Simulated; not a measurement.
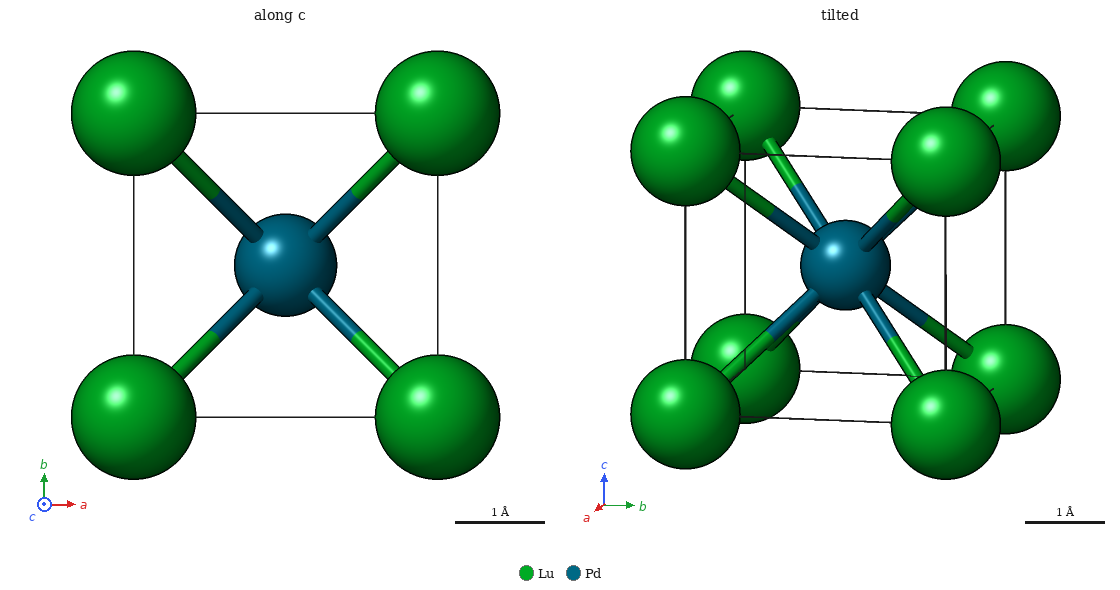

Structure drawing (ball-and-stick), viewed along the c axis and slightly off an axis. The lines enclose the simulation cell; boundary atoms appear with their images.

The input file of the run:
```yaml
crystal:
  lattice:
    - [3.4149971882, 0.0, 0.0]
    - [0.0, 3.4149971882, 0.0]
    - [0.0, 0.0, 3.4149971882]
  atoms:
    - { symbol: Lu, position: [0.0, 0.0, 0.0] }
    - { symbol: Pd, position: [0.5, 0.5, 0.5] }
basis:
  ecutwfc: 500
  ecutrho_ratio: 4
kpoints:
  mp_grid: { grid: [10, 10, 10] }
hamiltonian:
  xc: r2scan
scf:
  occupations: { method: gaussian, width: 0.05 }
output:
  forces: true
  stress: true
  eigenvalues: true
```
Run as:
```sh
dft run input.yaml --threads 4 --pin off --max-ram 9216MiB --backend cpu --events-out ev --progress --plain --runs-dir out
```

Electronic-structure method: unnamed code, DFT r2SCAN, scalar-relativistic, plane waves, PAW. Parameters: a cutoff energy of 500 eV, a 10×10×10 grid in reciprocal space, Gaussian smearing of 0.05 eV, no spin polarisation.

**Does it come out as a metal, or with a gap?**

A metal: bands cross the Fermi level.

**Under what pressure is the structure?**

The computed pressure is 0.3 GPa (compressed: it would expand).

Origin of the cell: a structure type known for this compound. Earlier steps of the study, as a rule a relaxation of our own, may have changed the cell and positions, so they can lie some per cent off the listed ones. A calculation with the program used it as input.

Time and hardware: the r2SCAN single point behind this (2 atoms in its input) took 3.6 s of wall time on 4 threads of Arm Neoverse V1, with a peak memory of 0.45 GiB. The host was shared, and the program was a development build.
